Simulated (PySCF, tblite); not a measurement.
# C2H7BO2: bond homolysis, part 3 of 4

tblite 0.8.0 and PySCF 2.14.0. Atoms count from 0.

### Step 18. Geometry optimisation with GFN2-xTB

This step treats C₂H₆BO₂ radical, labelled `C[CH]B(O)O` (the label fixes atoms and charge, not where charge and spin sit).

Job settings and geometry (Å):

```
{"job": {"kind": "relax", "xc": "GFN2-xTB", "basis": "xTB"}, "charge": 0, "multiplicity": 2}
C     -1.616000    -0.274300    -0.145100
C     -0.211200    -0.718300    -0.404500
B      0.943200     0.238400     0.134900
O      0.575200     1.516100     0.523200
O      2.212200    -0.213200     0.144200
H     -2.381000    -0.983100    -0.548200
H     -1.836800    -0.141500     0.924400
H     -1.812400     0.718200    -0.603100
H     -0.009500    -1.725900     0.066700
H      1.297900     2.052800     0.841800
H      2.867000     0.417200     0.431400
```

What it wrote:

```text
step      E/eV     max force
  0    -454.24141    2.946
  1    -454.41753    2.006
  2    -454.54304    1.045
  3    -454.59229    0.594
  4    -454.62116    0.530
  5    -454.64356    0.584
  6    -454.67083    0.577
  7    -454.69360    0.463
  8    -454.71396    0.360
  9    -454.72738    0.286
 10    -454.73552    0.200
 11    -454.74101    0.225
 12    -454.74754    0.259
 13    -454.75404    0.206
 14    -454.75791    0.154
 15    -454.75986    0.133
 16    -454.76158    0.117
 17    -454.76317    0.147
 18    -454.76459    0.101
 19    -454.76568    0.093
 20    -454.76634    0.067
 21    -454.76676    0.048
 22    -454.76707    0.043
 23    -454.76725    0.052
 24    -454.76741    0.047
 25    -454.76755    0.034
 26    -454.76770    0.038
 27    -454.76787    0.042
 28    -454.76807    0.049
 29    -454.76832    0.055
 30    -454.76864    0.061
 31    -454.76902    0.052
 32    -454.76948    0.079
 33    -454.76998    0.079
 34    -454.77041    0.051
 35    -454.77071    0.037
 36    -454.77090    0.046
 37    -454.77103    0.045
 38    -454.77112    0.027
 39    -454.77119    0.021
 40    -454.77128    0.027
 41    -454.77143    0.052
 42    -454.77171    0.078
 43    -454.77217    0.089
 44    -454.77277    0.072
 45    -454.77341    0.054
 46    -454.77398    0.060
 47    -454.77452    0.074
 48    -454.77512    0.088
 49    -454.77564    0.068
 50    -454.77592    0.115
 51    -454.77670    0.102
 52    -454.77754    0.079
 53    -454.77970    0.140
 54    -454.78105    0.124
 55    -454.78249    0.106
 56    -454.78343    0.080
 57    -454.78471    0.145
 58    -454.78678    0.136
 59    -454.78789    0.122
 60    -454.78874    0.059
 61    -454.78896    0.043
 62    -454.78914    0.054
 63    -454.78952    0.042
 64    -454.78981    0.041
 65    -454.79006    0.049
 66    -454.79029    0.055
 67    -454.79065    0.071
 68    -454.79105    0.049
 69    -454.79134    0.116
 70    -454.79187    0.097
 71    -454.79229    0.039
 72    -454.79263    0.036
 73    -454.79290    0.050
 74    -454.79336    0.059
 75    -454.79400    0.067
 76    -454.79428    0.125
 77    -454.79455    0.056
 78    -454.79503    0.048
 79    -454.79522    0.038
 80    -454.79559    0.040
 81    -454.79576    0.045
 82    -454.79608    0.040
 83    -454.79619    0.026
 84    -454.79626    0.024
 85    -454.79634    0.028
 86    -454.79648    0.031
 87    -454.79661    0.024
 88    -454.79667    0.014
 89    -454.79669    0.008
```

Step by step: (not every step is listed)

```
step  energy from step 0 (eV)  largest force (eV/Å)
   0                   0.0000                2.9461
   1                  -0.1761                2.0065
   2                  -0.3016                1.0451
   3                  -0.3509                0.5942
   4                  -0.3798                0.5302
   5                  -0.4022                0.5837
   6                  -0.4294                0.5770
   7                  -0.4522                0.4630
   8                  -0.4726                0.3603
  15                  -0.5185                0.1328
  22                  -0.5257                0.0432
  29                  -0.5269                0.0550
  36                  -0.5295                0.0462
  43                  -0.5308                0.0895
  50                  -0.5345                0.1151
  57                  -0.5433                0.1451
  64                  -0.5484                0.0410
  71                  -0.5509                0.0395
  78                  -0.5536                0.0477
  84                  -0.5549                0.0242
  85                  -0.5549                0.0277
  86                  -0.5551                0.0307
  87                  -0.5552                0.0244
  88                  -0.5553                0.0136
  89                  -0.5553                0.0082
```

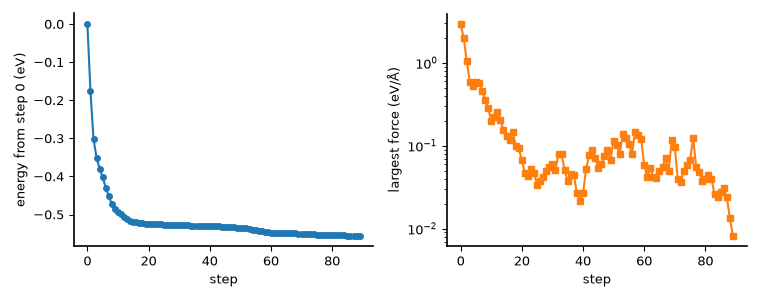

Energy and force, step by step.

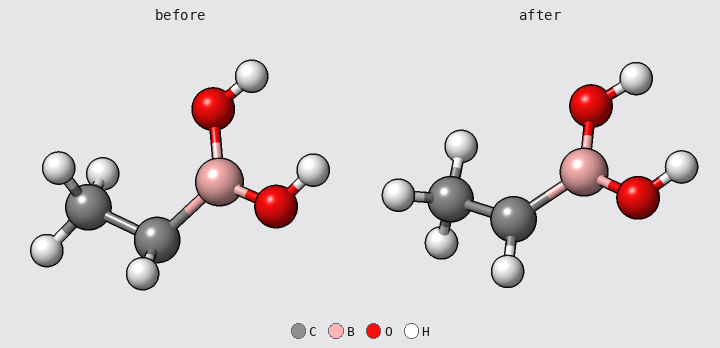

Before and after, at one scale.

Distances of close pairs at the start and the end, largest changes first:

```
 bond  before (Å)  after (Å)  change (Å)
C1–B2       1.593      1.527      -0.066
C1–H8       1.130      1.081      -0.050
C0–H7       1.111      1.086      -0.025
C0–H5       1.118      1.094      -0.025
B2–O4       1.347      1.371      +0.024
C0–C1       1.496      1.478      -0.018
B2–O3       1.385      1.372      -0.013
C0–H6       1.100      1.094      -0.007
```

The end geometry stands in the next job.

### Step 19. Infrared spectrum with GFN2-xTB

Job settings and geometry (Å):

```
{"job": {"kind": "ir", "xc": "GFN2-xTB", "basis": "xTB"}, "charge": 0, "multiplicity": 2}
C     -1.665147    -0.288827    -0.047713
C     -0.247162    -0.693409     0.052464
B      0.922797     0.274513     0.218395
O      0.670357     1.621642     0.281005
O      2.188652    -0.246669     0.298648
H     -2.099696    -0.637782    -0.988586
H     -2.254576    -0.750223     0.749459
H     -1.762690     0.790851     0.013506
H     -0.059152    -1.756349     0.000772
H      1.435506     2.186757     0.384760
H      2.899740     0.385784     0.402987
```

What it wrote:

```text
mode    cm-1     km/mol
  1     102.6      4.74
  2     121.8      5.97
  3     174.7      6.32
  4     380.7     14.69
  5     435.0     24.34
  6     467.0      7.91
  7     468.4      0.25
  8     547.4    316.74
  9     633.6     65.17
 10     759.1      2.48
 11     926.5    241.05
 12     936.7    111.93
 13     953.1      3.98
 14    1004.0      3.84
 15    1150.8     44.01
 16    1190.2    329.60
 17    1243.3    232.14
 18    1373.4      0.01
 19    1380.0     77.77
 20    1453.5      6.51
 21    1468.1     23.01
 22    2925.4     21.60
 23    2955.0     25.38
 24    3056.4      2.76
 25    3077.0     61.22
 26    3618.0      3.54
 27    3626.1      4.46
ZPE 217.886  H(298)-E 237.804  G(298)-E 138.490 kJ/mol  S 333.10 J/(mol K)
```

The strongest bands and the atoms that carry them (share of the mass-weighted mode):

```
cm⁻¹  km/mol                                atoms
 547   316.7  H10 31 %, H9 26 %, B2 15 %, O3 10 %
 634    65.2            H8 50 %, C1 22 %, B2 21 %
 926   241.1                    H9 47 %, H10 41 %
 937   111.9  H10 26 %, O3 19 %, O4 18 %, H9 14 %
1190   329.6                     B2 54 %, O4 13 %
1243   232.1                     B2 42 %, H8 35 %
1380    77.8   C1 33 %, B2 27 %, H5 10 %, H6 10 %
3077    61.2                     H8 82 %, H7 11 %
```

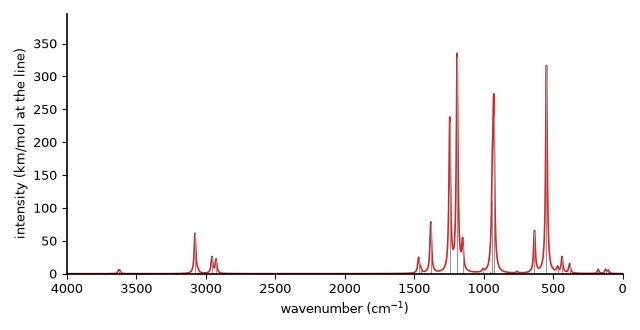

The infrared spectrum from these modes, unscaled. Lines are broadened to a width of 14 cm⁻¹ (Lorentzian).

### Step 20. Relaxing the molecule at PBE0-D3(BJ)/def2-SVP

This step treats C2H6BO2 radical, labelled `C[CH]B(O)O` (the label fixes atoms and charge, not where charge and spin sit).

Settings changed since step 19:

```diff
@@ -1,2 +1,2 @@
-{"job": {"kind": "ir", "xc": "GFN2-xTB", "basis": "xTB"}, "charge": 0, "multiplicity": 2}
+{"job": {"xc": "PBE0", "basis": "def2-SVP", "d3": "d3bj", "grid": 1, "kind": "geom"}, "charge": 0, "multiplicity": 2}
 C     -1.665147    -0.288827    -0.047713
```

What it wrote:

```text
step   0  E = -254.70933399  max force = 0.010911
step   1  E = -254.71020590  max force = 0.002420
step   2  E = -254.71021927  max force = 0.000254
optimisation converged
```

Run time: 15 s. Hardware: 1 thread of Arm Neoverse V1, shared host.

Step by step:

```
step  energy from step 0 (eV)  largest force component (eV/Å)
   0                   0.0000                          0.5611
   1                  -0.0237                          0.1244
   2                  -0.0241                          0.0131
```

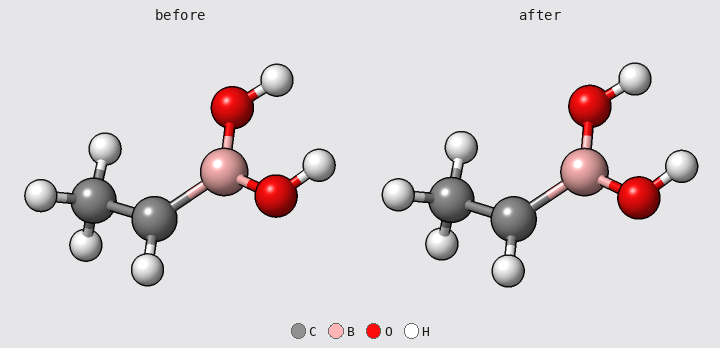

Before and after, at one scale.

Distances of close pairs at the start and the end, largest changes first:

```
  bond  before (Å)  after (Å)  change (Å)
 C1–H8       1.081      1.097      +0.017
 C1–B2       1.527      1.542      +0.014
 C0–H7       1.086      1.100      +0.014
 C0–H5       1.094      1.107      +0.013
 C0–H6       1.094      1.107      +0.013
 C0–C1       1.478      1.484      +0.006
 O3–H9       0.957      0.961      +0.004
O4–H10       0.957      0.961      +0.004
```

The next job starts from the end point, and lists it.

```
                         at the end point                value
rotational constants (GHz, main isotopes)  9.172, 3.455, 2.550
                        dipole moment (D)                 2.08
                                     ⟨S²⟩                0.754
```

### Step 21. Single point (C₂H₆BO₂ radical, C[CH]B(O)O): M06-2X/def2-TZVP

Geometry: PBE0-D3(BJ)/def2-SVP.

Job settings and geometry (Å):

```
{"job": {"kind": "sp", "xc": "M06-2X", "basis": "def2-TZVP", "grid": 3}, "charge": 0, "multiplicity": 2}
C     -1.666774    -0.305903    -0.006969
C     -0.237939    -0.703046     0.054710
B      0.939060     0.282562     0.197282
O      0.655836     1.620681     0.317014
O      2.214664    -0.221614     0.196563
H     -2.140134    -0.646926    -0.947463
H     -2.256298    -0.775402     0.803351
H     -1.796726     0.783724     0.064063
H     -0.022327    -1.776873    -0.011157
H      1.422654     2.192894     0.404872
H      2.911377     0.433365     0.291758
```

What it wrote:

```text
coarse grid: 40736 points
cycle   1  E = -255.0626882899  dE =  6.306e-01  |g| = 5.531e-01  |ddm| = 1.689e+00
cycle   2  E = -255.0539965676  dE =  8.692e-03  |g| = 6.236e-01  |ddm| = 7.109e-01
cycle   3  E = -255.1816327748  dE = -1.276e-01  |g| = 3.689e-02  |ddm| = 3.545e-01
cycle   4  E = -255.1823692961  dE = -7.365e-04  |g| = 1.688e-02  |ddm| = 4.258e-02
cycle   5  E = -255.1825533248  dE = -1.840e-04  |g| = 5.417e-03  |ddm| = 1.686e-02
cycle   6  E = -255.1825810833  dE = -2.776e-05  |g| = 1.973e-03  |ddm| = 7.358e-03
cycle   7  E = -255.1825858262  dE = -4.743e-06  |g| = 5.758e-04  |ddm| = 3.308e-03
final grid: 129296 points
cycle   8  E = -255.1833794567  dE = -5.635e-06  |g| = 1.039e-03  |ddm| = 7.865e-03
cycle   9  E = -255.1833795947  dE = -1.380e-07  |g| = 1.036e-03  |ddm| = 1.220e-03
cycle  10  E = -255.1833799683  dE = -3.737e-07  |g| = 1.233e-04  |ddm| = 4.995e-04
cycle  11  E = -255.1833799806  dE = -1.225e-08  |g| = 7.819e-05  |ddm| = 1.661e-04
cycle  12  E = -255.1833799844  dE = -3.781e-09  |g| = 2.119e-05  |ddm| = 7.181e-05
converged SCF energy = -255.1833799844
```

It took 34 s on 1 thread of Arm Neoverse V1, shared host.

### Step 22. Relaxing the molecule with GFN2-xTB

This step treats C₂H₆BO radical, labelled `CC[B]O` (the label fixes atoms and charge, not where charge and spin sit).

Job settings and geometry (Å):

```
{"job": {"kind": "relax", "xc": "GFN2-xTB", "basis": "xTB"}, "charge": 0, "multiplicity": 2}
C     -1.616000    -0.274300    -0.145100
C     -0.211200    -0.718300    -0.404500
B      0.943200     0.238400     0.134900
O      2.213000    -0.194700     0.112200
H     -2.373300    -0.985200    -0.528100
H     -1.848200    -0.149100     0.926600
H     -1.823500     0.715000    -0.619100
H     -0.007600    -0.872200    -1.456900
H     -0.009500    -1.725900     0.066700
H      2.864600     0.418500     0.443600
```

What it wrote:

```text
step      E/eV     max force
  0    -342.13951    1.715
  1    -342.20246    0.260
  2    -342.20775    0.254
  3    -342.21912    0.259
  4    -342.22451    0.197
  5    -342.22674    0.136
  6    -342.22748    0.076
  7    -342.22787    0.051
  8    -342.22807    0.047
  9    -342.22824    0.036
 10    -342.22839    0.038
 11    -342.22855    0.036
 12    -342.22872    0.048
 13    -342.22891    0.046
 14    -342.22912    0.048
 15    -342.22931    0.046
 16    -342.22946    0.033
 17    -342.22957    0.032
 18    -342.22967    0.033
 19    -342.22977    0.035
 20    -342.22984    0.024
 21    -342.22989    0.025
 22    -342.22993    0.026
 23    -342.22997    0.020
 24    -342.23000    0.017
 25    -342.23002    0.011
 26    -342.23003    0.014
 27    -342.23004    0.012
 28    -342.23005    0.008
```

The steps of the relaxation:

```
step  energy from step 0 (eV)  largest force (eV/Å)
   0                   0.0000                1.7147
   1                  -0.0630                0.2600
   2                  -0.0682                0.2535
   3                  -0.0796                0.2589
   4                  -0.0850                0.1970
   5                  -0.0872                0.1364
   6                  -0.0880                0.0765
   7                  -0.0884                0.0514
   8                  -0.0886                0.0467
   9                  -0.0887                0.0356
  10                  -0.0889                0.0384
  11                  -0.0890                0.0357
  12                  -0.0892                0.0481
  13                  -0.0894                0.0463
  14                  -0.0896                0.0482
  15                  -0.0898                0.0462
  16                  -0.0900                0.0325
  17                  -0.0901                0.0315
  18                  -0.0902                0.0327
  19                  -0.0903                0.0347
  20                  -0.0903                0.0239
  21                  -0.0904                0.0255
  22                  -0.0904                0.0265
  23                  -0.0905                0.0204
  24                  -0.0905                0.0172
  25                  -0.0905                0.0112
  26                  -0.0905                0.0142
  27                  -0.0905                0.0116
  28                  -0.0905                0.0077
```

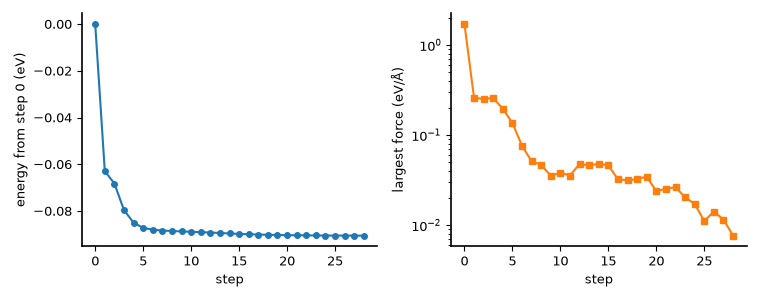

Energy and force, step by step.

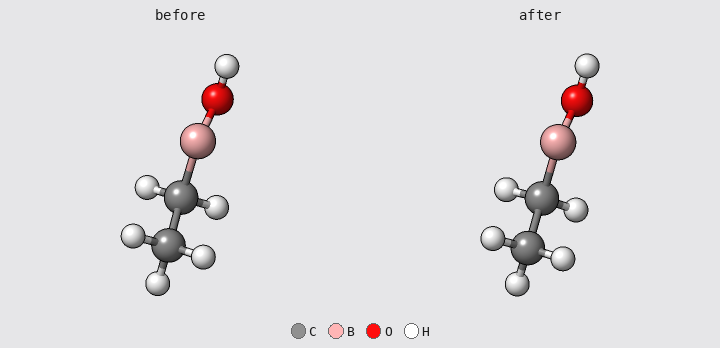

Before and after, at one scale.

Close pairs (by a distance rule), those that changed most:

```
 bond  before (Å)  after (Å)  change (Å)
C1–H8       1.130      1.094      -0.036
C0–C1       1.496      1.529      +0.033
C0–H6       1.116      1.088      -0.029
C0–H4       1.107      1.089      -0.018
C0–H5       1.104      1.088      -0.016
C1–H7       1.083      1.095      +0.012
B2–O3       1.342      1.334      -0.008
C1–B2       1.593      1.596      +0.003
```

The final coordinates are the input of the step that follows.

### Step 23. Harmonic vibrations with GFN2-xTB

Job settings and geometry (Å):

```
{"job": {"kind": "ir", "xc": "GFN2-xTB", "basis": "xTB"}, "charge": 0, "multiplicity": 2}
C     -1.644614    -0.274356    -0.148405
C     -0.196237    -0.709874    -0.375394
B      0.945960     0.267697     0.160541
O      2.204613    -0.172753     0.116429
H     -2.339415    -1.007704    -0.554865
H     -1.848670    -0.165282     0.914496
H     -1.836533     0.681673    -0.630232
H     -0.036318    -0.845102    -1.449867
H     -0.049511    -1.693437     0.081737
H      2.932246     0.371279     0.415959
```

What it wrote:

```text
mode    cm-1     km/mol
  1      51.5      1.31
  2     224.1      2.58
  3     243.5      6.61
  4     398.1      6.64
  5     537.0    122.15
  6     697.8      0.58
  7     795.7    100.84
  8     955.0     18.11
  9     968.4     91.29
 10    1063.4     46.76
 11    1084.3      1.47
 12    1235.4      1.45
 13    1263.6     46.10
 14    1319.4    174.18
 15    1413.8      0.03
 16    1454.9      1.71
 17    1510.8      1.87
 18    1512.8      2.00
 19    2929.4     40.24
 20    2941.1     37.89
 21    3012.7     57.13
 22    3028.8     58.04
 23    3034.6     38.76
 24    3580.9     14.75
ZPE 210.883  H(298)-E 228.032  G(298)-E 136.496 kJ/mol  S 307.01 J/(mol K)
```

The strongest bands and the atoms that carry them (share of the mass-weighted mode):

```
cm⁻¹  km/mol                               atoms
 537   122.2                             H9 73 %
 796   100.8           H9 36 %, B2 24 %, C1 21 %
 968    91.3  H9 30 %, H4 19 %, H7 13 %, B2 10 %
1063    46.8  B2 20 %, H4 16 %, H9 13 %, H8 12 %
1264    46.1  H7 20 %, H8 19 %, C1 18 %, B2 16 %
1319   174.2  B2 48 %, O3 21 %, C1 10 %, H8 10 %
3013    57.1                             H4 88 %
3029    58.0                    H5 53 %, H6 37 %
```

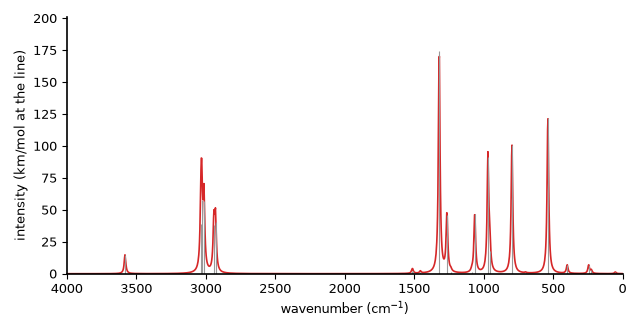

The infrared spectrum from these modes, unscaled. Lines are broadened to a width of 14 cm⁻¹ (Lorentzian).

### Step 24. Geometry optimisation at PBE0-D3(BJ)/def2-SVP

This step treats C₂H₆BO radical, labelled `CC[B]O` (the label fixes atoms and charge, not where charge and spin sit).

Settings changed since step 23:

```diff
@@ -1,2 +1,2 @@
-{"job": {"kind": "ir", "xc": "GFN2-xTB", "basis": "xTB"}, "charge": 0, "multiplicity": 2}
+{"job": {"xc": "PBE0", "basis": "def2-SVP", "d3": "d3bj", "grid": 1, "kind": "geom"}, "charge": 0, "multiplicity": 2}
 C     -1.644614    -0.274356    -0.148405
```

What it wrote:

```text
step   0  E = -179.53438835  max force = 0.016374
step   1  E = -179.53657215  max force = 0.004724
step   2  E = -179.53702313  max force = 0.000993
step   3  E = -179.53709443  max force = 0.000616
step   4  E = -179.53712003  max force = 0.000311
step   5  E = -179.53716548  max force = 0.000850
step   6  E = -179.53718424  max force = 0.001014
step   7  E = -179.53719334  max force = 0.000636
step   8  E = -179.53719554  max force = 0.000146
optimisation converged
```

Wall time 29 s (1 thread of Arm Neoverse V1, shared host).

The steps of the relaxation:

```
step  energy from step 0 (eV)  largest force component (eV/Å)
   0                   0.0000                          0.8420
   1                  -0.0594                          0.2429
   2                  -0.0717                          0.0511
   3                  -0.0736                          0.0317
   4                  -0.0743                          0.0160
   5                  -0.0756                          0.0437
   6                  -0.0761                          0.0521
   7                  -0.0763                          0.0327
   8                  -0.0764                          0.0075
```

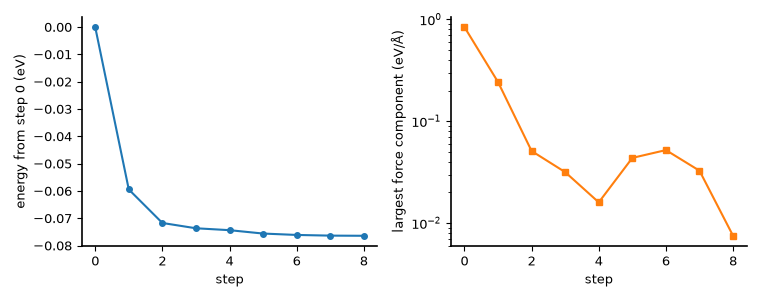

Energy and largest force along the relaxation.

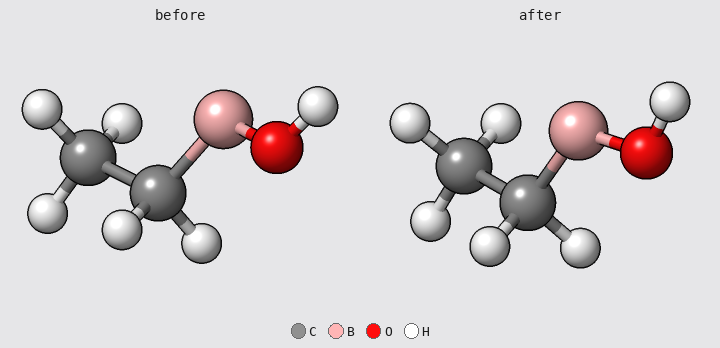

The geometry before (left) and after (right).

Close pairs (by a distance rule), those that changed most:

```
 bond  before (Å)  after (Å)  change (Å)
C1–B2       1.596      1.566      -0.030
C1–H8       1.094      1.108      +0.014
C0–H6       1.088      1.101      +0.013
C0–H5       1.088      1.101      +0.013
C1–H7       1.095      1.107      +0.013
C0–H4       1.089      1.101      +0.012
B2–O3       1.334      1.342      +0.007
O3–H9       0.957      0.963      +0.006
```

The end geometry stands in the next job.

```
                         at the end point                 value
rotational constants (GHz, main isotopes)  37.285, 3.591, 3.422
                        dipole moment (D)                  0.93
                                     ⟨S²⟩                 0.752
```

### Step 25. Single point (C2H6BO radical): M06-2X/def2-TZVP

Geometry: PBE0-D3(BJ)/def2-SVP.

Job settings and geometry (Å):

```
{"job": {"kind": "sp", "xc": "M06-2X", "basis": "def2-TZVP", "grid": 3}, "charge": 0, "multiplicity": 2}
C     -1.623409    -0.224142    -0.244626
C     -0.197357    -0.739537    -0.392649
B      0.924133     0.043509     0.369852
O      2.231997    -0.173186     0.164471
H     -2.344369    -0.844314    -0.799676
H     -1.936506    -0.212432     0.810805
H     -1.717452     0.807235    -0.618420
H      0.102489    -0.790104    -1.457303
H     -0.121765    -1.783632    -0.028836
H      2.802241     0.366563     0.721474
```

What it wrote:

```text
coarse grid: 35552 points
cycle   1  E = -179.7968017139  dE =  4.208e-01  |g| = 4.021e-01  |ddm| = 1.778e+00
cycle   2  E = -179.7861084938  dE =  1.069e-02  |g| = 4.776e-01  |ddm| = 5.390e-01
cycle   3  E = -179.8650505656  dE = -7.894e-02  |g| = 4.599e-02  |ddm| = 2.735e-01
cycle   4  E = -179.8663336500  dE = -1.283e-03  |g| = 2.325e-02  |ddm| = 8.947e-02
cycle   5  E = -179.8667345395  dE = -4.009e-04  |g| = 6.172e-03  |ddm| = 3.875e-02
cycle   6  E = -179.8667944450  dE = -5.991e-05  |g| = 2.377e-03  |ddm| = 2.202e-02
cycle   7  E = -179.8668035342  dE = -9.089e-06  |g| = 8.440e-04  |ddm| = 1.012e-02
final grid: 115216 points
cycle   8  E = -179.8675267318  dE = -5.544e-06  |g| = 1.198e-03  |ddm| = 8.099e-03
cycle   9  E = -179.8675270955  dE = -3.637e-07  |g| = 1.103e-03  |ddm| = 1.849e-03
cycle  10  E = -179.8675276344  dE = -5.389e-07  |g| = 1.801e-04  |ddm| = 6.747e-04
cycle  11  E = -179.8675276692  dE = -3.478e-08  |g| = 1.346e-04  |ddm| = 3.748e-04
cycle  12  E = -179.8675276811  dE = -1.193e-08  |g| = 3.664e-05  |ddm| = 1.678e-04
cycle  13  E = -179.8675276828  dE = -1.700e-09  |g| = 1.697e-05  |ddm| = 7.102e-05
converged SCF energy = -179.8675276828
```

It took 25 s on 1 thread of Arm Neoverse V1, shared host.

(Continued in part 4 of 4.)
